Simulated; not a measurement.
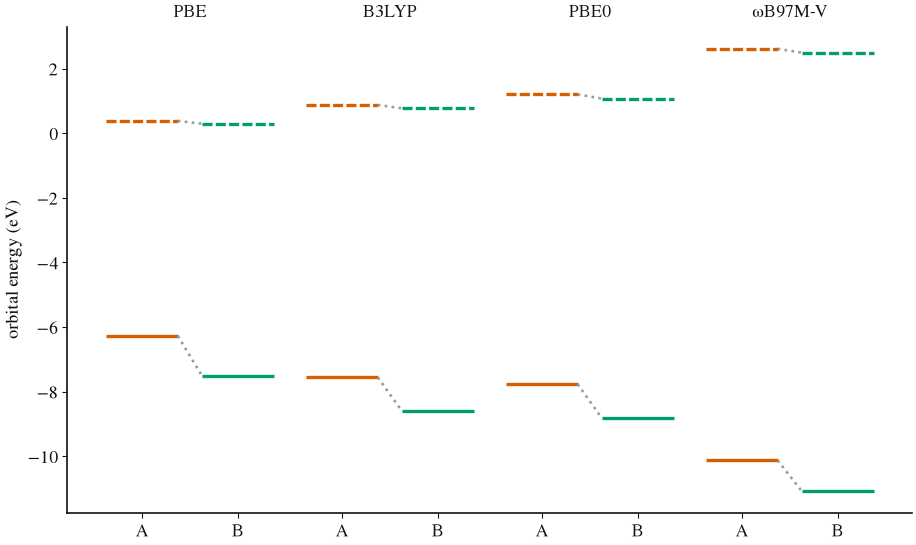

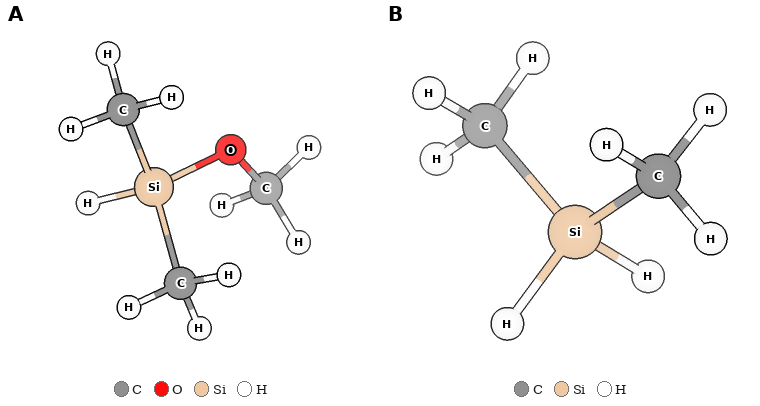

One change: A, C₃H₁₀OSi (SMILES CO[SiH](C)C), becomes B, C₂H₈Si (SMILES C[SiH2]C). CH₃O (bound through O) on Si is replaced by H. HOMO (solid) and LUMO (dashed) computed in def2-TZVPP at PBE0-D4/def2-TZVP geometries, both minima by their frequencies, gas phase. Empty levels above zero depend strongly on the basis.

**What does the change do to HOMO and LUMO?**

PBE: the HOMO falls by 1.23 eV, the LUMO falls by 0.09 eV, and the separation goes from 6.66 to 7.79 eV. B3LYP: the HOMO falls by 1.03 eV, the LUMO falls by 0.11 eV, and the separation goes from 8.44 to 9.36 eV. PBE0: the HOMO falls by 1.05 eV, the LUMO falls by 0.13 eV, and the separation goes from 8.97 to 9.89 eV. ωB97M-V: the HOMO falls by 0.95 eV, the LUMO falls by 0.12 eV, and the separation goes from 12.74 to 13.57 eV.

**Do the functionals agree on the effect?**

They agree on the direction for both levels; the HOMO shift lies between −1.23 and −0.95 eV and the LUMO shift between −0.13 and −0.09 eV, while the separations themselves differ by up to 6.1 eV between functionals.

Caveats: one conformer of each flexible molecule.
